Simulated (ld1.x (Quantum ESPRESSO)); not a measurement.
Pseudopotential generation, with input and output: Bi

System: bismuth (Bi, Z = 83), core [Xe] 4f14 5d10, reference valence 6s2 6p3, valence charge 5.
Method: ultrasoft potential, PBEsol, scalar-relativistic, made with ld1.x (Quantum ESPRESSO) 7.5.

### The input
```
&input
   title='Bi', zed=83., rel=1, dft='PBESOL', iswitch=3,
   config='[Xe] 4f14 5d10 6s2 6p3 6d-2',
   nld=3, rlderiv=2.30, eminld=-3.0, emaxld=5.0, deld=0.02
 /
 &inputp
   pseudotype=3, tm=.true., lloc=-1, rcloc=1.75,
   nlcc=.true., new_core_ps=.true., rcore=1.70,
   file_pseudopw='Bi.UPF', file_wfcaegen='ae.wfc', file_wfcncgen='nc.wfc', file_beta='beta', file_chi='chi', file_wfcusgen='us.wfc'
 /
5
6S  1  0   2.00   0.00  1.60  2.10  0.0
6S  1  0   0.00  -0.60  1.60  2.10  0.0
6P  2  1   3.00   0.00  1.55  1.90  0.0
6P  2  1   0.00   0.75  1.55  1.90  0.0
6D  3  2  -2.00   0.30  1.60  2.10  0.0
 &test
   configts(1)='6s2 6p3'
 /
```

Hardware: 1 CPU thread, shared host.

Command:
```bash
ld1.x < Bi.in > Bi.out
```

### Log
```
Program LD1 v.7.5

     !!!!!!!!!!!!!!!!!!! WARNING !!!!!!!!!!!!!!!!!!!!!!!
     Message from routine ld1_readin:
     US requires at least two energies per channel 6D
     !!!!!!!!!!!!!!!!!!!!!!!!!!!!!!!!!!!!!!!!!!!!!!!!!!!
     --------------------------- All-electron run ----------------------------

     Bi
     scalar relativistic calculation

     atomic number is 83.00
     dft =PBESOL   lsd =0 sic =0 latt =0  beta=0.20 tr2=1.0E-14
     Exchange-correlation= PBESOL
                           (   1   4  10   8   0   0   0)
     mesh =1283 r(mesh) = 100.09897 a.u. xmin = -7.00 dx = 0.01250
     1 Ry =  13.60569312 eV, c = 137.03599908

     n l     nl                  e(Ry)          e(Ha)          e(eV)
     1 0     1S 1( 2.00)     -6663.2325     -3331.6162    -90657.8966
     2 0     2S 1( 2.00)     -1197.2116      -598.6058    -16288.8936
     2 1     2P 1( 6.00)     -1023.9933      -511.9967    -13932.1389
     3 0     3S 1( 2.00)      -288.9787      -144.4893     -3931.7553
     3 1     3P 1( 6.00)      -239.5083      -119.7542     -3258.6767
     4 0     4S 1( 2.00)       -66.3012       -33.1506      -902.0744
     4 1     4P 1( 6.00)       -50.0958       -25.0479      -681.5876
     3 2     3D 1(10.00)      -189.8704       -94.9352     -2583.3186
     5 0     5S 1( 2.00)       -11.5985        -5.7993      -157.8063
     5 1     5P 1( 6.00)        -7.0429        -3.5215       -95.8239
     4 2     4D 1(10.00)       -31.5949       -15.7974      -429.8700
     4 3     4F 1(14.00)       -11.2183        -5.6092      -152.6334
     5 2     5D 1(10.00)        -1.9889        -0.9945       -27.0604
     6 0     6S 1( 2.00)        -1.0683        -0.5341       -14.5348
     6 1     6P 1( 3.00)        -0.3379        -0.1689        -4.5971

     final scf error:  8.3E-15 reached in  27 iterations

     Etot =  -43050.142242 Ry,  -21525.071121 Ha, -585727.024246 eV

     Ekin =   48847.016551 Ry,   24423.508275 Ha,  664597.517167 eV
     Encl = -107643.243907 Ry,  -53821.621953 Ha,-1464560.943357 eV
     Eh   =   16523.816823 Ry,    8261.908412 Ha,  224817.980917 eV
     Exc  =    -777.731710 Ry,    -388.865855 Ha,  -10581.578973 eV

     normalization and overlap integrals

     s(1S/1S) =  1.000000  <r> =   0.0158  <r2> =    0.0003  r(max) =   0.0096
     s(2S/2S) =  1.000000  <r> =   0.0665  <r2> =    0.0052  r(max) =   0.0561
     s(2P/2P) =  1.000000  <r> =   0.0606  <r2> =    0.0045  r(max) =   0.0471
     s(3S/3S) =  1.000000  <r> =   0.1716  <r2> =    0.0337  r(max) =   0.1582
     s(3P/3P) =  1.000000  <r> =   0.1738  <r2> =    0.0350  r(max) =   0.1582
     s(4S/4S) =  1.000000  <r> =   0.3771  <r2> =    0.1604  r(max) =   0.3565
     s(4P/4P) =  1.000000  <r> =   0.4027  <r2> =    0.1842  r(max) =   0.3748
     s(3D/3D) =  1.000000  <r> =   0.1575  <r2> =    0.0290  r(max) =   0.1295
     s(5S/5S) =  1.000000  <r> =   0.8305  <r2> =    0.7725  r(max) =   0.7739
     s(5P/5P) =  1.000000  <r> =   0.9480  <r2> =    1.0129  r(max) =   0.8553
     s(4D/4D) =  1.000000  <r> =   0.4226  <r2> =    0.2060  r(max) =   0.3795
     s(4F/4F) =  1.000000  <r> =   0.4411  <r2> =    0.2322  r(max) =   0.3434
     s(5D/5D) =  1.000000  <r> =   1.2353  <r2> =    1.7682  r(max) =   1.0316
     s(6S/6S) =  1.000000  <r> =   2.1707  <r2> =    5.3375  r(max) =   1.8564
     s(6P/6P) =  1.000000  <r> =   3.0447  <r2> =   10.7482  r(max) =   2.4441

     ------------------------ End of All-electron run ------------------------

     --------------------- Generating US pseudopotential ---------------------

      Generating local potential from pseudized AE potential:
      Matching radius rcloc =   1.7500

      Local pseudo, rcloc= 1.744 Estimated cut-off energy=     8.29 Ry

      Computing core charge for nlcc:

       r > 1.70 : true rho core
      Core charge pseudized with two Bessel functions
      Integrated core pseudo-charge :  18.07

      Wfc   6S  rcut= 1.618  Using Troullier-Martins method
      Wfc-us  6S rcutus= 2.077  Estimated cut-off energy=    10.78 Ry

      Wfc   6S  rcut= 1.618  Using Troullier-Martins method
      Wfc-us  6S rcutus= 2.077  Estimated cut-off energy=    11.57 Ry

      Wfc   6P  rcut= 1.539  Using Troullier-Martins method
      Wfc-us  6P rcutus= 1.880  Estimated cut-off energy=    19.66 Ry

      Wfc   6P  rcut= 1.539  Using Troullier-Martins method
      Wfc-us  6P rcutus= 1.880  Estimated cut-off energy=    20.81 Ry

      Wfc   6D  rcut= 1.618  Using Troullier-Martins method
      Wfc-us  6D rcutus= 2.077  Estimated cut-off energy=    49.60 Ry

       Warning: n=2, l=1 expected 0 nodes, found 1
       Setting wfc to zero for this iteration
       (This warning will only be printed once per wavefunction)

       Zero norm: self consistency problem; state:  2 (l=  1, j=0.0)

     ------------------- End of pseudopotential generation -------------------

     --------------------------- All-electron run ----------------------------

     Bi
     scalar relativistic calculation

     atomic number is 83.00
     dft =PBESOL   lsd =0 sic =0 latt =0  beta=0.20 tr2=1.0E-14
     Exchange-correlation= PBESOL
                           (   1   4  10   8   0   0   0)
     mesh =1283 r(mesh) = 100.09897 a.u. xmin = -7.00 dx = 0.01250
     1 Ry =  13.60569312 eV, c = 137.03599908

     n l     nl                  e(Ry)          e(Ha)          e(eV)
     1 0     1S 1( 2.00)     -6663.2325     -3331.6162    -90657.8966
     2 0     2S 1( 2.00)     -1197.2116      -598.6058    -16288.8936
     2 1     2P 1( 6.00)     -1023.9933      -511.9967    -13932.1389
     3 0     3S 1( 2.00)      -288.9787      -144.4893     -3931.7553
     3 1     3P 1( 6.00)      -239.5083      -119.7542     -3258.6767
     4 0     4S 1( 2.00)       -66.3012       -33.1506      -902.0744
     4 1     4P 1( 6.00)       -50.0958       -25.0479      -681.5876
     3 2     3D 1(10.00)      -189.8704       -94.9352     -2583.3186
     5 0     5S 1( 2.00)       -11.5985        -5.7993      -157.8063
     5 1     5P 1( 6.00)        -7.0429        -3.5215       -95.8239
     4 2     4D 1(10.00)       -31.5949       -15.7974      -429.8700
     4 3     4F 1(14.00)       -11.2183        -5.6092      -152.6334
     5 2     5D 1(10.00)        -1.9889        -0.9945       -27.0604
     6 0     6S 1( 2.00)        -1.0683        -0.5341       -14.5348
     6 1     6P 1( 3.00)        -0.3379        -0.1689        -4.5971

     final scf error:  8.3E-15 reached in  27 iterations

     Etot =  -43050.142242 Ry,  -21525.071121 Ha, -585727.024246 eV

     Ekin =   48847.016551 Ry,   24423.508275 Ha,  664597.517167 eV
     Encl = -107643.243907 Ry,  -53821.621953 Ha,-1464560.943357 eV
     Eh   =   16523.816823 Ry,    8261.908412 Ha,  224817.980917 eV
     Exc  =    -777.731710 Ry,    -388.865855 Ha,  -10581.578973 eV

     normalization and overlap integrals

     s(1S/1S) =  1.000000  <r> =   0.0158  <r2> =    0.0003  r(max) =   0.0096
     s(2S/2S) =  1.000000  <r> =   0.0665  <r2> =    0.0052  r(max) =   0.0561
     s(2P/2P) =  1.000000  <r> =   0.0606  <r2> =    0.0045  r(max) =   0.0471
     s(3S/3S) =  1.000000  <r> =   0.1716  <r2> =    0.0337  r(max) =   0.1582
     s(3P/3P) =  1.000000  <r> =   0.1738  <r2> =    0.0350  r(max) =   0.1582
     s(4S/4S) =  1.000000  <r> =   0.3771  <r2> =    0.1604  r(max) =   0.3565
     s(4P/4P) =  1.000000  <r> =   0.4027  <r2> =    0.1842  r(max) =   0.3748
     s(3D/3D) =  1.000000  <r> =   0.1575  <r2> =    0.0290  r(max) =   0.1295
     s(5S/5S) =  1.000000  <r> =   0.8305  <r2> =    0.7725  r(max) =   0.7739
     s(5P/5P) =  1.000000  <r> =   0.9480  <r2> =    1.0129  r(max) =   0.8553
     s(4D/4D) =  1.000000  <r> =   0.4226  <r2> =    0.2060  r(max) =   0.3795
     s(4F/4F) =  1.000000  <r> =   0.4411  <r2> =    0.2322  r(max) =   0.3434
     s(5D/5D) =  1.000000  <r> =   1.2353  <r2> =    1.7682  r(max) =   1.0316
     s(6S/6S) =  1.000000  <r> =   2.1707  <r2> =    5.3375  r(max) =   1.8564
     s(6P/6P) =  1.000000  <r> =   3.0447  <r2> =   10.7482  r(max) =   2.4441

     ------------------------ End of All-electron run ------------------------

     Computing logarithmic derivative in   2.31042

       Warning: n=1, l=0 expected 0 nodes, found 1
       Setting wfc to zero for this iteration
       (This warning will only be printed once per wavefunction)

       Zero norm: self consistency problem; state:  2 (l=  1, j=0.0)

 %%%%%%%%%%%%%%%%%%%%%%%%%%%%%%%%%%%%%%%%%%%%%%%%%%%%%%%%%%%%%%%%%%%%%%%%%%%%%%
     Error in routine chargeps (1):
     negative rho
 %%%%%%%%%%%%%%%%%%%%%%%%%%%%%%%%%%%%%%%%%%%%%%%%%%%%%%%%%%%%%%%%%%%%%%%%%%%%%%

     stopping ...
```

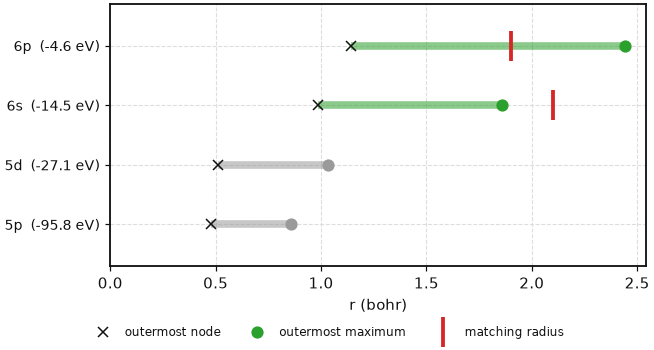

*Outer shells of the all-electron reference atom: each bar runs from the outermost node (or the nucleus) to the outermost maximum of u(r); the tick is the radius chosen for the pseudo-wave. Shells without a tick have no pseudo-wave of their own. Levels, nodes and maxima are from ld1.x, scalar-relativistic.*

- Radii against the shells: 6s: 2.10 bohr, outside the maximum; 6p: 1.90 bohr, between node and maximum.

### Outcome

```
 quantity                value
  outcome  ended with an error
wall time                2.4 s
```

### Diagnosis

The generator stopped with the message “chargeps: negative rho”. In words: the spherical valence density built from the smooth waves and the augmentation charge turned negative at some radius.
